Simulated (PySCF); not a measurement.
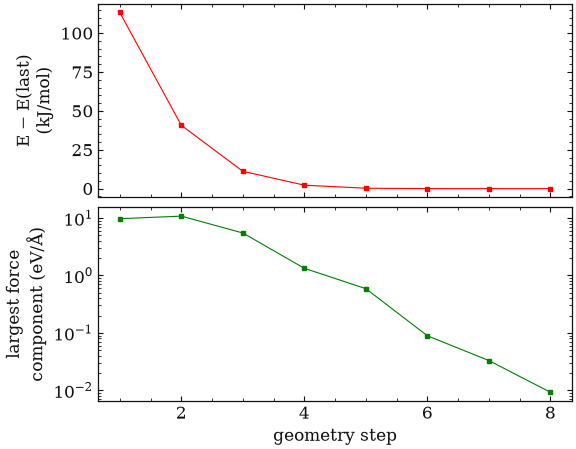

History of a geometry optimisation. The run: CNOH (SMILES N#CO), by RKS-based PBE0, C def2-TZVP, N def2-TZVP, O def2-TZVP, H def2-TZVP; non-relativistic Hamiltonian; density fitting in PySCF 2.14.0. The start has point group Cs, which is kept. A held symmetry can leave a saddle point.

The optimisation met its thresholds at geometry 8, counting the start as the first. The energy fell by about 110 kJ/mol from the first step to the last. The largest force component goes from about 9.8 eV/Å at the start to 9 × 10⁻³ eV/Å at the end.

Run time: the PySCF run behind this (4 atoms in its input) needed 4.7 s of wall time on 4 threads (processor not recorded).
